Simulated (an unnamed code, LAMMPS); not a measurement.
Below: the Lowdin charge (valence less population) of amorphous 57SiO2-30PbO-13Na2O (mol %).

Method: Kohn-Sham DFT, PBE, PAW (set soft_2), plane waves (unnamed code). Settings: cutoff 420 eV, 1×1×1 k-mesh, Fermi-Dirac occupations, smearing width 0.05 eV, threads 4, repeats 1×1×1. One k-point samples the zone, so gaps and level spacings can miss the band edges. Spin–orbit coupling is left out, which matters for the levels of the heavy elements.

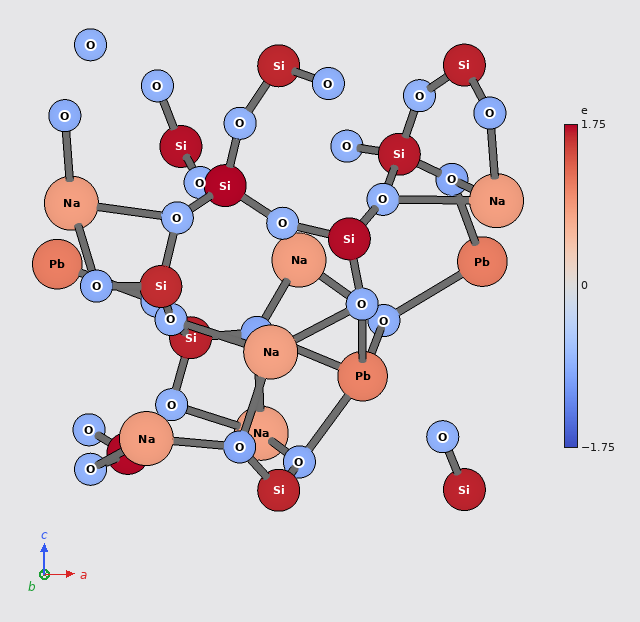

Atoms coloured by Lowdin charge (valence less population). Drawn is a slice 6 Å thick, seen along the normal of the ac plane. Bonds to atoms that aren't drawn are left out.

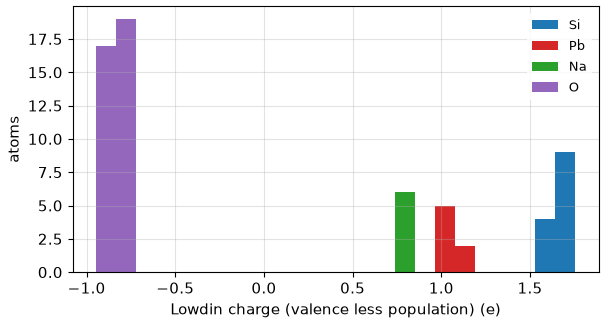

Lowdin charge (valence less population) as a stacked histogram.

**Question.** Describe the result.

Of the Lowdin charge (valence less population) by atom, the largest in size is 1.75 e, on Si7; means by element: Si 1.68, Pb 1.05, Na 0.80, O -0.84. Electrons move towards the most electronegative element, O, which turns negative.

These charges lack the spilled electrons, 0.059 e an atom on average. Lowdin charge (valence less population) by element, in e:

| element | atoms | mean | spread (r.m.s.) | least | largest |
| --- | --- | --- | --- | --- | --- |
| Si | 13 | 1.68 | 0.05 | 1.61 | 1.75 |
| Pb | 7 | 1.05 | 0.03 | 1.01 | 1.09 |
| Na | 6 | 0.80 | 0.01 | 0.79 | 0.81 |
| O | 36 | -0.84 | 0.04 | -0.94 | -0.79 |

The atoms farthest from the mean of their element:

| atom | x, y, z (Å) | Lowdin charge (valence less population) (e) |
| --- | --- | --- |
| O51 | 4.02, 2.89, 0.96 | -0.94 |
| O61 | 4.64, 5.89, 3.41 | -0.92 |
| Si7 | 3.78, 4.35, 7.05 | 1.75 |
| O42 | 9.32, 6.58, 6.97 | -0.92 |
| Si11 | 2.16, 3.08, 4.77 | 1.61 |
| Si12 | 7.17, 9.28, 3.46 | 1.61 |
| Si9 | 1.61, 6.49, 0.50 | 1.74 |
| O46 | 7.02, 2.02, 6.31 | -0.79 |

Wall times in the study that this comes from, which may hold more runs than are used here (Na6Si13Pb7O36, 62 atoms), on shared hosts:

| program | run | level | k-mesh | cutoff | hardware | runs | wall time |
| --- | --- | --- | --- | --- | --- | --- | --- |
| unnamed code | SCF and DOS | PBE | 1×1×1 | 420 eV | 4 threads of Arm Neoverse V2 | 1 | 9.7 s |
| unnamed code | SCF | PBE | 1×1×1 | 750 eV | 4 threads of Arm Neoverse V2 | 1 | 13 s |
| unnamed code | SCF | PBE, medium-accuracy support functions | 1×1×1 | 464 eV | 4 threads of Arm Neoverse V2 | 2 | 57 to 89 s each |
| unnamed code | SCF | PBE, low-accuracy support functions | 1×1×1 | 420 eV | 4 threads of Arm Neoverse V2 | 1 | 81 s |
| unnamed code | SCF (altered settings) | PBE, medium-accuracy support functions | 1×1×1 | 464 eV | 4 threads of Arm Neoverse V2 | 3 | 41 to 60 s each |

[Hosts, paths, dates, database ids (printed as entryN), source tags and the programs' standing remarks are cut or masked in the printed files.]
